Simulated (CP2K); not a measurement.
# PM3 run of GeSiH6O (SMILES [OH][GeH2][SiH3])

Aim: the vertical singlet–triplet gap of GeSiH6O at PM3, from 2 runs. 

The calculation is run with CP2K 2026.2.

4 further runs of the same task are left out: 1 that didn't finish, 3 set aside as unsound or not needed.

## Step 1: Starting point

GeSiH6O: 9 atoms, total charge 0, spin state singlet. As SMILES, `[OH][GeH2][SiH3]`. The shape is that of a PBE0-D4/def2-TZVP optimisation. This is one conformer, not always the lowest.

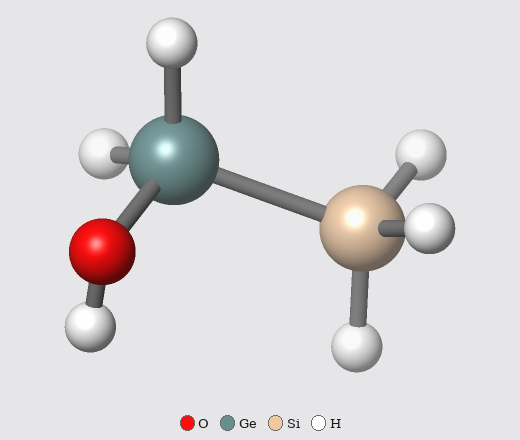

The structure, seen from a chosen angle (oxygen red, germanium teal, silicon light orange, hydrogen white).

## Step 2: Energy and forces at PM3

File run.inp:

```
&GLOBAL
  PROJECT run
  RUN_TYPE ENERGY_FORCE
  PRINT_LEVEL MEDIUM
&END GLOBAL

&FORCE_EVAL
  METHOD Quickstep
  &DFT
    CHARGE 0
    MULTIPLICITY 1
    &QS
      METHOD PM3
      EPS_DEFAULT 1.0E-10
      &SE
        &COULOMB
          CUTOFF [angstrom] 50
          RC_RANGE [angstrom] 0
        &END COULOMB
        &EXCHANGE
          CUTOFF [angstrom] 50
          RC_RANGE [angstrom] 0
        &END EXCHANGE
      &END SE
    &END QS
    &POISSON
      PERIODIC NONE
      POISSON_SOLVER ANALYTIC
    &END POISSON
    &SCF
      SCF_GUESS ATOMIC
      EPS_SCF 1.0E-06
      MAX_SCF 40
      &OT ON
        MINIMIZER DIIS
        PRECONDITIONER FULL_ALL
      &END OT
      &OUTER_SCF
        EPS_SCF 1.0E-06
        MAX_SCF 8
      &END OUTER_SCF
    &END SCF
    &PRINT
      &MOMENTS
        PERIODIC F
        REFERENCE COM
        MAX_MOMENT 1
      &END MOMENTS
      &MO_CUBES
        NLUMO 3
        NHOMO -1
        WRITE_CUBE F
      &END MO_CUBES
      &HIRSHFELD OFF
      &END HIRSHFELD
    &END PRINT
  &END DFT
  &SUBSYS
    &CELL
      ABC [angstrom] 14 14.5 14
      PERIODIC NONE
    &END CELL
    &COORD
      O     -1.665400     1.003200    -0.854800
      Ge     0.086300     0.899600    -0.495500
      Si     0.525800    -1.010700     0.870400
      H     -1.973400     0.267900    -1.389000
      H      0.873700     0.832100    -1.824400
      H      0.388100     2.226700     0.215900
      H      1.986000    -1.132800     1.128400
      H      0.060100    -2.236200     0.166300
      H     -0.192800    -0.896100     2.165800
    &END COORD
    &TOPOLOGY
      &CENTER_COORDINATES
      &END CENTER_COORDINATES
    &END TOPOLOGY
  &END SUBSYS
  &PRINT
    &FORCES ON
    &END FORCES
  &END PRINT
&END FORCE_EVAL
```

The run is started by

```
OMP_NUM_THREADS=1 cp2k.psmp -i run.inp > run.out 2>&1
```

Output, shortened:

```text
CP2K| version string:                                       CP2K version 2026.2
[...]
 GLOBAL| Method name                                                        CP2K
[...]
 GLOBAL| Run type                                                   ENERGY_FORCE
[...]
                             - Atoms:                                          9
[...]
                             - Spherical basis functions:                     18
[...]
 Number of electrons:                                                         20
[...]
     1 OT DIIS     0.15E+00    0.0     0.41155164       -16.5884959115 -1.66E+01
[...]
     6 OT DIIS     0.15E+00    0.0     0.00000060       -20.0577158026 -2.30E-10
  *** SCF run converged in     6 steps ***
  Core-core repulsion energy [eV]:                            785.29117303745033
  Core Hamiltonian energy [eV]:                              -841.02157206978029
  Two-electron integral energy [eV]:                         -980.13560991853058
  Electronic energy [eV]:                                   -1331.08937702904564
  Total energy [eV]:                                         -545.79820399159530
  Atomic reference energy [eV]:                               544.30612976823761
  Heat of formation [kcal/mol]:                               -34.40805172262736
[...]
 SE_DIPOLE| Moment [Debye]         -1.43065097       1.51562210      -0.05944387
 SE_DIPOLE| Derivative [a.u.]       0.00000000       0.00000000       0.00000000
 *** WARNING in qs_scf_post_se.F:140 :: Printing of MO cube files not ***
 *** implemented for Semi-Empirical method.                           ***
 ENERGY| Total FORCE_EVAL ( QS ) energy [hartree]            -20.057715802667342
 FORCES| Atomic forces [hartree/bohr]
 FORCES|   Atom     x               y               z               |f|
 FORCES|      1 -2.04247057E-02 -1.36890975E-02 -1.25921861E-02   2.76246836E-02
 FORCES|      2  1.27002055E-02  1.21605692E-02 -8.44922241E-03   1.95080502E-02
 FORCES|      3  5.29519980E-03 -5.44095155E-03  3.99889886E-03   8.58104229E-03
 FORCES|      4  1.91645812E-03  1.28484181E-02  8.51131938E-03   1.55305253E-02
 FORCES|      5 -1.06416317E-03 -1.01303222E-03  1.10794499E-02   1.11764434E-02
 FORCES|      6  2.63872671E-03 -7.65077891E-03 -1.34807057E-03   8.20454697E-03
 FORCES|      7  2.65858940E-04  6.27734566E-04 -1.44066973E-04   6.96768938E-04
 FORCES|      8 -6.25750901E-04  8.14777167E-04 -1.27527166E-03   1.63760307E-03
 FORCES|      9 -7.01829241E-04  1.34236122E-03  2.19149553E-04   1.53053078E-03
 FORCES| Sum     2.04697370E-16  1.45716772E-16  4.51028104E-17
 FORCES| Total atomic force                                       2.55281520E-16
[...]
```

Wall time 0.88 s (1 thread of Arm Neoverse N1, shared host); peak memory 0.14 GiB.

## Step 3: The triplet at the same level

File qs.inp:

```
&GLOBAL
  PROJECT_NAME qs
  RUN_TYPE ENERGY_FORCE
  PRINT_LEVEL MEDIUM
&END

&FORCE_EVAL
  METHOD QS
  &DFT
    CHARGE 0
    MULTIPLICITY 3
    UNRESTRICTED_KOHN_SHAM T
    &QS
      METHOD PM3
      EPS_DEFAULT 1.0E-10
      &SE
        &COULOMB
          CUTOFF [angstrom] 50
          RC_RANGE [angstrom] 0
        &END
        &EXCHANGE
          CUTOFF [angstrom] 50
          RC_RANGE [angstrom] 0
        &END
      &END
    &END
    &POISSON
      PERIODIC NONE
      POISSON_SOLVER ANALYTIC
    &END
    &SCF
      SCF_GUESS ATOMIC
      EPS_SCF 1.0E-06
      MAX_SCF 30
      &OT ON
        MINIMIZER CG
        PRECONDITIONER FULL_SINGLE_INVERSE
      &END
      &OUTER_SCF
        EPS_SCF 1.0E-06
        MAX_SCF 5
      &END
    &END
    &PRINT
      &MOMENTS
        PERIODIC F
        REFERENCE COM
        MAX_MOMENT 1
      &END
      &MO_CUBES
        NLUMO 3
        NHOMO -1
        WRITE_CUBE F
      &END
      &HIRSHFELD OFF
      &END
    &END
  &END
  &SUBSYS
    &CELL
      ABC [angstrom] 14 14.5 14
      PERIODIC NONE
    &END
    &COORD
      O     -1.665400     1.003200    -0.854800
      Ge     0.086300     0.899600    -0.495500
      Si     0.525800    -1.010700     0.870400
      H     -1.973400     0.267900    -1.389000
      H      0.873700     0.832100    -1.824400
      H      0.388100     2.226700     0.215900
      H      1.986000    -1.132800     1.128400
      H      0.060100    -2.236200     0.166300
      H     -0.192800    -0.896100     2.165800
    &END
    &TOPOLOGY
      &CENTER_COORDINATES
      &END
    &END
  &END
  &PRINT
    &FORCES ON
    &END
  &END
&END
```

The run is started by

```
OMP_NUM_THREADS=1 cp2k.psmp -i qs.inp > qs.out 2>&1
```

Output, shortened:

```text
CP2K| version string:                                       CP2K version 2026.2
[...]
 GLOBAL| Method name                                                        CP2K
[...]
 GLOBAL| Run type                                                   ENERGY_FORCE
[...]
                             - Atoms:                                          9
[...]
                             - Spherical basis functions:                     18
[...]
 Number of electrons:                                                         11
[...]
     1 OT CG       0.80E-01    0.0     0.20244148       -16.4465689329 -1.64E+01
[...]
     8 OT CG       0.41E+00    0.0     0.00000099       -19.9787662129 -1.81E-10
  *** SCF run converged in     8 steps ***
  Core-core repulsion energy [eV]:                            785.29117303745033
  Core Hamiltonian energy [eV]:                              -835.31354659221051
  Two-electron integral energy [eV]:                         -987.25500569006590
  Electronic energy [eV]:                                   -1328.94104943724346
  Total energy [eV]:                                         -543.64987639979313
  Atomic reference energy [eV]:                               544.30612976823761
  Heat of formation [kcal/mol]:                                15.13356339188761
[...]
 ENERGY| Total FORCE_EVAL ( QS ) energy [hartree]            -19.978766213013017
 FORCES| Atomic forces [hartree/bohr]
 FORCES|   Atom     x               y               z               |f|
 FORCES|      1  2.74951523E-03 -2.42679620E-02 -1.72659859E-03   2.44841776E-02
 FORCES|      2 -1.01397223E-02  5.36642024E-02 -3.78327097E-02   6.64377492E-02
 FORCES|      3  5.91543594E-03 -3.10071824E-02  2.02911135E-02   3.75255517E-02
 FORCES|      4  3.02062189E-04  1.29847640E-02  6.92484786E-03   1.47189964E-02
 FORCES|      5 -5.02446555E-04 -7.54292300E-03  1.54963812E-02   1.72419828E-02
 FORCES|      6  3.65495772E-03 -1.24035731E-02  2.00664865E-03   1.30856402E-02
 FORCES|      7  5.10979639E-04  3.71102259E-03 -2.20297690E-03   4.34579062E-03
 FORCES|      8 -1.11033538E-03  1.78900158E-03 -2.43531404E-03   3.21933623E-03
 FORCES|      9 -1.38044644E-03  3.07264979E-03 -5.21391996E-04   3.40861537E-03
 FORCES| Sum     3.15719673E-16 -1.38777878E-16  1.63064007E-16
 FORCES| Total atomic force                                       3.81481430E-16
[...]
```

Wall time 2.1 s (1 thread of Arm Neoverse N1, shared host); peak memory 0.14 GiB.

## Step 4: Summary of results

At PM3:

```
                                          quantity           value
                             singlet: total energy    -20.05772 Eh
                            singlet: dipole moment          2.09 D
singlet: heat of formation at this unrelaxed shape  -34.4 kcal/mol
                 singlet: largest force on an atom      1.421 eV/Å
                             triplet: total energy    -19.97877 Eh
                            triplet: dipole moment          1.15 D
triplet: heat of formation at this unrelaxed shape   15.1 kcal/mol
                 triplet: largest force on an atom      3.416 eV/Å
  vertical energy of the triplet above the singlet        2.148 eV
```

At this shape the triplet lies 2.15 eV (50 kcal/mol) above the singlet. The largest force (singlet) is 1.42 eV/Å: the shape isn't a stationary point for this species at this level.
